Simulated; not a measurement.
# Structure of Ca₂Si

Ca₂Si in the cubic space group Pn3̄m, with a = 6.362 Å. Cell and atoms were relaxed with PBEsol.

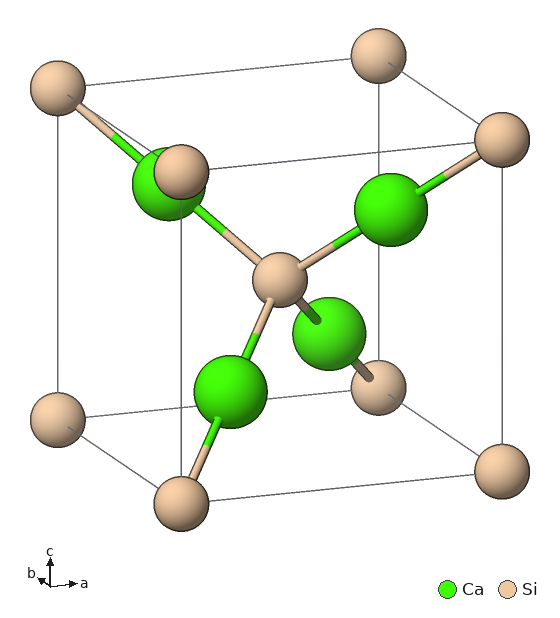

The frame is the conventional cell.

## Questions

1. How many Si atoms surround each Ca, and how are they arranged?
2. And seen from Si: to which atoms is it bound?
3. Which formula do these two numbers give?

## Answers

1. Two Si, in a straight line, 2.75 Å away.
2. To four Ca.
3. Each Ca has 2 bonds to Si and each Si has 4 to Ca, so there are 2/4 Si for each Ca: Ca₂Si.

This arrangement was built for the calculation; it isn't taken from a measured crystal.

Measured cost: 4.8 s on 8 threads of Arm Neoverse V2, shared host (cell relaxation, PBEsol, Ca2Si, 6 atoms, k-mesh 6×6×6, cutoff 420 eV).
